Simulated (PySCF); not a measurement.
# quartet CaH at 6 levels

Wanted: a comparison of 6 runs (UM06-2X/STO-3G, UPBE/STO-3G, UPBE0/STO-3G, UMP2/STO-3G, NEVPT2(5,5)/STO-3G, UCISD/STO-3G) of quartet CaH. The job is set up through a Python script.

The calculation is run with PySCF 2.14.0.

11 further runs of the same task are left out: 11 set aside as unsound or not needed.

### Step 1. Starting point

The species is CaH (2 atoms), meant as a quartet with charge 0. As SMILES of the parent species, `[CaH]`. Geometry: a GFN2-xTB relaxation, a rough one for these elements and not checked as a minimum. That shape belongs to the parent species and isn't relaxed for this state.

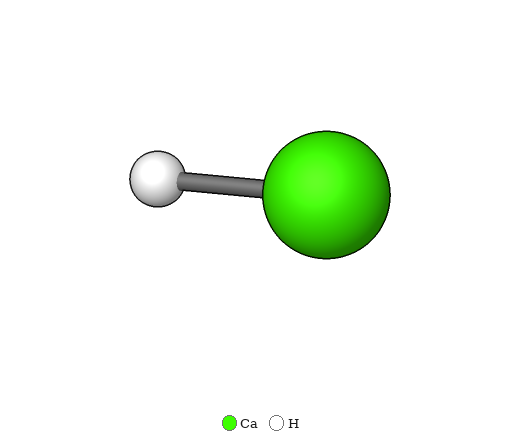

The structure, seen from a chosen angle (calcium green, hydrogen white).

### Step 2. The energy at UM06-2X/STO-3G (run 1)

Contents of calc.py:

```python
from pyscf import gto, dft

molecule = gto.Mole()
molecule.atom = '''
Ca     0.000000     0.000000     0.000000
H      0.000000     0.000000     3.835917
'''
molecule.basis = 'sto-3g'
molecule.spin = 3
molecule.max_memory = 1860
molecule.unit = 'bohr'
molecule.verbose = 3
molecule.build()

mf = dft.UKS(molecule, xc='m06-2x')
mf.conv_tol = 1e-10
mf.grids.level = 5
mf.kernel()
if not mf.converged:
    mf = mf.newton().run(mf.mo_coeff, mf.mo_occ)

e_tot = mf.e_tot
print('Final energy', e_tot)
```

On the command line:

```sh
$ OMP_NUM_THREADS=1 python calc.py
```

Output:

```text
WARN: HOMO 0.0665798057472751 >= LUMO -0.302283449260596

WARN: HOMO -0.0095319484679787 >= LUMO -0.355102608149236

WARN: HOMO -0.0161913681505398 >= LUMO -0.677798173678166

WARN: HOMO -0.016220869174163 >= LUMO -0.489722482132014

WARN: HOMO -0.0159287164107226 >= LUMO -0.562271128822561

WARN: HOMO -0.0159233449017244 >= LUMO -0.55820384276132

WARN: HOMO -0.0159248016474031 >= LUMO -0.560652936149918

WARN: HOMO -0.0159249924964266 >= LUMO -0.560797615612635

WARN: HOMO -0.0159249919820021 >= LUMO -0.560769408063499

WARN: HOMO -0.0159249882374463 >= LUMO -0.560790607857438

converged SCF energy = -671.068514111271  <S^2> = 3.7505366  2S+1 = 4.0002683
Final energy -671.068514111271
```

Run time: 2 s. Hardware: 1 thread of Intel Xeon Platinum 8488C (Sapphire Rapids), shared host; peak memory 0.18 GiB.

### Step 3. A single-point energy at UPBE/STO-3G (run 2)

Contents of input.xyz:

```xyz
2

Ca     0.000000     0.000000     0.000000
H      0.000000     0.000000     2.029880
```

Contents of job.py:

```python
from pyscf import gto, dft

mol = gto.M(
    atom='input.xyz',
    basis='sto-3g',
    verbose=4,
    max_memory=1860,
    charge=0,
    spin=3,
)

calc0 = dft.UKS(mol)
calc0.xc = 'pbe'
calc0.grids.level = 5
calc0.conv_tol = 1e-10
calc0.kernel()
if not calc0.converged:
    calc0 = calc0.newton().run(calc0.mo_coeff, calc0.mo_occ)

energy = calc0.e_tot
print('Final energy', energy)
```

On the command line:

```sh
$ OMP_NUM_THREADS=1 python job.py
```

Output:

```text
PySCF version 2.14.0

[INPUT] num. atoms = 2
[INPUT] num. electrons = 21
[INPUT] charge = 0
[INPUT] spin (= nelec alpha-beta = 2S) = 3
[INPUT] symmetry False subgroup None
[INPUT] Mole.unit = angstrom
[INPUT] Symbol           X                Y                Z      unit          X                Y                Z       unit  Magmom
[INPUT]  1 Ca     0.000000000000   0.000000000000   0.000000000000 AA    0.000000000000   0.000000000000   0.000000000000 Bohr   0.0
[INPUT]  2 H      0.000000000000   0.000000000000   2.029880000000 AA    0.000000000000   0.000000000000   3.835917265732 Bohr   0.0

nuclear repulsion = 5.21387678995803
number of shells = 8
number of NR pGTOs = 42
number of NR cGTOs = 14
basis = sto-3g
ecp = {}

[... 35 lines left out ...]
[... the frontier-level lines of each cycle are left out ...]
[... 3 lines left out ...]
[... 5 lines left out ...]
[... 5 lines left out ...]
[... 5 lines left out ...]
[... 5 lines left out ...]

cycle= 5 E= -670.805907631421  delta_E= -2.13e-08  |g|= 1.21e-05  |ddm|= 0.000538


cycle= 6 E= -670.8059076317  delta_E= -2.79e-10  |g|= 1.32e-07  |ddm|= 7.56e-05


cycle= 7 E= -670.8059076317  delta_E= 1.14e-13  |g|= 6.56e-09  |ddm|= 1.34e-06


Extra cycle  E= -670.8059076317  delta_E= -4.55e-13  |g|= 3.72e-09  |ddm|= 1.02e-06
converged SCF energy = -670.8059076317  <S^2> = 3.750051  2S+1 = 4.0000255
Final energy -670.8059076317002
```

Wall time 1.3 s (1 thread of Intel Xeon Platinum 8488C (Sapphire Rapids), shared host); peak memory 0.16 GiB.

Runs 3 to 5 aren't shown in full; the table further down has their settings and results.

### Step 4. A single-point energy at UCISD/STO-3G (run 6)

Contents of job.py:

```python
from pyscf import gto, scf, ci

molecule = gto.M(
    atom='''
Ca     0.000000     0.000000     0.000000
H      0.000000     0.000000     3.835917
''',
    basis='sto-3g',
    verbose=3,
    spin=3,
    max_memory=1860,
    unit='bohr',
)

myscf = scf.UHF(molecule)
myscf.conv_tol = 1e-10
myscf.kernel()
if not myscf.converged:
    myscf = myscf.newton().run(myscf.mo_coeff, myscf.mo_occ)

cisd = ci.CISD(myscf, frozen=5)
cisd.kernel()
e_final = cisd.e_tot
print(f'total energy: {e_final:.8f} hartree')
```

On the command line:

```sh
$ OMP_NUM_THREADS=1 python job.py
```

Output:

```text
WARN: HOMO 0.161174890673918 >= LUMO -0.321414355068537

converged SCF energy = -670.33192709239  <S^2> = 3.7501808  2S+1 = 4.0000904
E(UCISD) = -670.3355607107399  E_corr = -0.003633618349414836
total energy: -670.33556071 hartree
```

Run time: 0.58 s. Hardware: 1 thread of Intel Xeon Platinum 8488C (Sapphire Rapids), shared host; peak memory 0.1 GiB.

### Step 5. All runs side by side

| run | level | integration grid | frozen core orbitals | energy (Eh) | dipole moment (D) of the reference | HOMO energy (eV) | ⟨S²⟩ | wall time |
| --- | --- | --- | --- | --- | --- | --- | --- | --- |
| 1 | UM06-2X/STO-3G | 5 | – | -671.068514 | 2.68 | -0.43 | 3.751 | 2 s |
| 2 | UPBE/STO-3G | 5 | – | -670.805908 | 2.68 | – | 3.750 | 1.3 s |
| 3 | UPBE0/STO-3G | 5 | – | -670.886272 | 2.67 | 0.21 | 3.750 | 1.2 s |
| 4 | UMP2/STO-3G | – | 5 | -670.335128 | 2.59 | -1.56 | 3.750 | 0.62 s |
| 5 | NEVPT2(5,5)/STO-3G | – | – | -670.335416 | 2.59 | – | – | 0.8 s |
| 6 | UCISD/STO-3G | – | 5 | -670.335561 | 2.59 | -1.56 | 3.750 | 0.58 s |

### Step 6. Summary of results

```
                                                         quantity          value
                                              run 6: total energy  -670.33556 Eh
                      run 6: dipole moment (Hartree–Fock density)         2.59 D
run 6: HOMO energy (Hartree–Fock orbitals) (highest over α and β)       -1.56 eV
 run 6: LUMO energy (Hartree–Fock orbitals) (lowest over α and β)        1.54 eV
               run 6: correlation energy (5 core orbitals frozen)       -3.6 mEh
                         run 6: ⟨S²⟩ of the reference determinant          3.750
```

**Reading.** Over runs 1, 2, 3 the dipole moment (its size) runs from 2.67 D (UPBE0/STO-3G) to 2.68 D (UM06-2X/STO-3G). Totals of different functionals can't be ranked against each other. In runs 1, 2, 3, 4, 5, 6 the basis is minimal, so the values are rough. All runs together took 6.5 s, the longest 2 s.
